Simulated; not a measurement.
# C₃H₁₀FNSi (SMILES CCC(N)(F)[SiH3]): what the fields show

Input file:

```
crystal:
  periodic: [false, false, false]
  atoms:
    - { symbol: C, position_ang: [0.2007, -1.8175, -0.6808] }
    - { symbol: C, position_ang: [0.9778, -0.5461, -0.3376] }
    - { symbol: C, position_ang: [0.1494, 0.7306, -0.013] }
    - { symbol: "N", position_ang: [-0.5996, 1.1382, -1.1236] }
    - { symbol: F, position_ang: [1.0945, 1.7349, 0.0945] }
    - { symbol: Si, position_ang: [-0.7851, 0.7096, 1.6302] }
    - { symbol: H, position_ang: [-0.4574, -1.5873, -1.5598] }
    - { symbol: H, position_ang: [0.8545, -2.5913, -0.9448] }
    - { symbol: H, position_ang: [-0.4778, -2.0729, 0.1821] }
    - { symbol: H, position_ang: [1.656, -0.3234, -1.1541] }
    - { symbol: H, position_ang: [1.6356, -0.7921, 0.5224] }
    - { symbol: H, position_ang: [-0.0602, 1.1995, -1.9293] }
    - { symbol: H, position_ang: [-1.0168, 2.1169, -0.9649] }
    - { symbol: H, position_ang: [0.0945, 0.4309, 2.7998] }
    - { symbol: H, position_ang: [-1.4669, 1.9829, 1.8789] }
    - { symbol: H, position_ang: [-1.8222, -0.3354, 1.6444] }
basis:
  gaussian: { orbitals: cc-pVDZ }
hamiltonian:
  xc: pbe
  dispersion: d4
relax:
  f_tol: 0.015
  max_steps: 40
output:
  orbitals: {}
```

Command:

```sh
dft run input.yaml --threads 2 --pin off --max-ram 3072MiB --backend cpu --events-out ev --progress --plain --runs-dir out
```

The fields are those of the relaxed geometry.

These are results of an electronic-structure code, RKS PBE-D4/cc-pVDZ, not measurements.

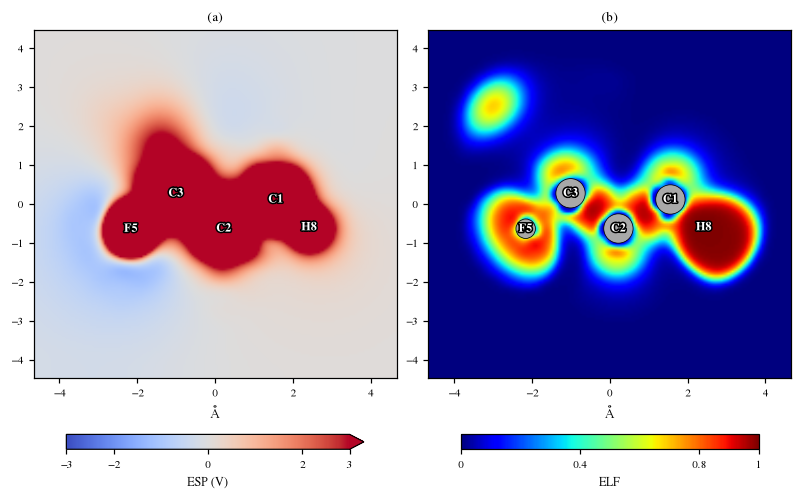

Figure 1. (a) electrostatic potential; (b) ELF on the plane of atoms C2, C1 and H8. Grey discs cover the atomic cores in the ELF map.

**What does the map show?**

The section cuts through C, F and H sites. C–F (1.47 Å): the ELF peaks at about 0.80 between the atoms; a polar covalent bond. C–C (1.53 Å): the ELF peaks at about 0.95 between the atoms: a shared electron pair. C–H (1.11 Å): the ELF climbs to about 1 towards the hydrogen, as it does in any bond to H: a covalent bond by its length. The ELF also peaks beside F5, away from the bonds: lone-pair regions. In this plane, outside the dense part of the molecule, the potential is most negative (−1.3 V) near F5.

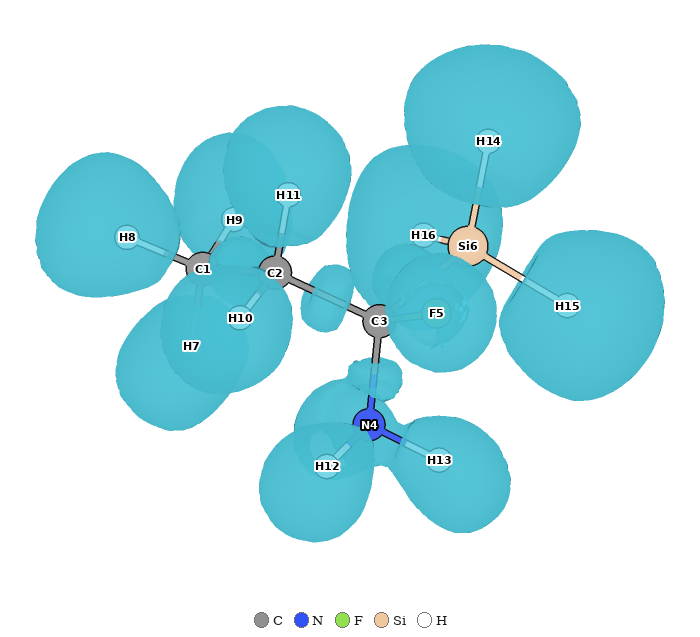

Figure 2. Isosurface of the electron localisation function at 0.8 (cyan), seen at a tilt. Core shells and regions of very low density are left out.

**Describe the localisation domains.**

The surface consists of two regions between bonded C–C atoms (shared pairs), one region between bonded C–Si atoms (shared pairs), eight regions around hydrogen nuclei, one region wrapped around F (its lone pairs, merged into a ring or cap) and one joined region spread over several atoms (H, N), in which their bonds and any lone pairs are merged.


C–N (1.42 Å): the ELF peaks at about 0.90 between the atoms; localised, covalent bonding.

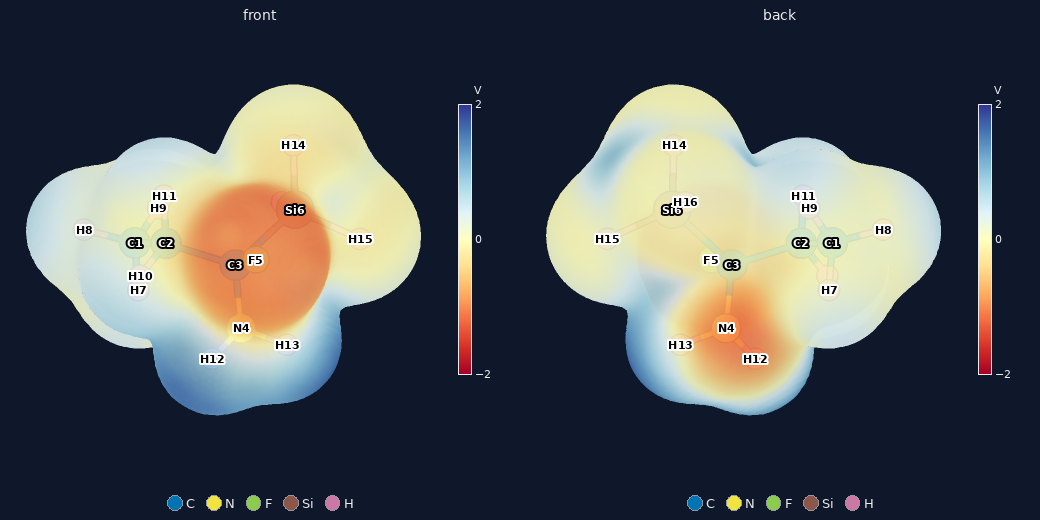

Figure 3. The electrostatic potential painted on the density surface at 0.002 e/bohr³, seen from the front and from behind; red is negative and blue positive.

**Which sites attract a positive test charge, and which a negative one?**

A positive charge is drawn to the negative regions and a negative charge to the positive ones. The most negative region (about −1.1 V) lies over N4 and F5, the most positive (about +1.6 V) over H12 and H13.

Time and hardware: the PBE-D4/cc-pVDZ relaxation behind this (16 atoms in its input) took 38 s on 2 threads of Arm Neoverse V1, with a peak memory of 0.2 GiB. The host was shared with other jobs. The program was a development build.
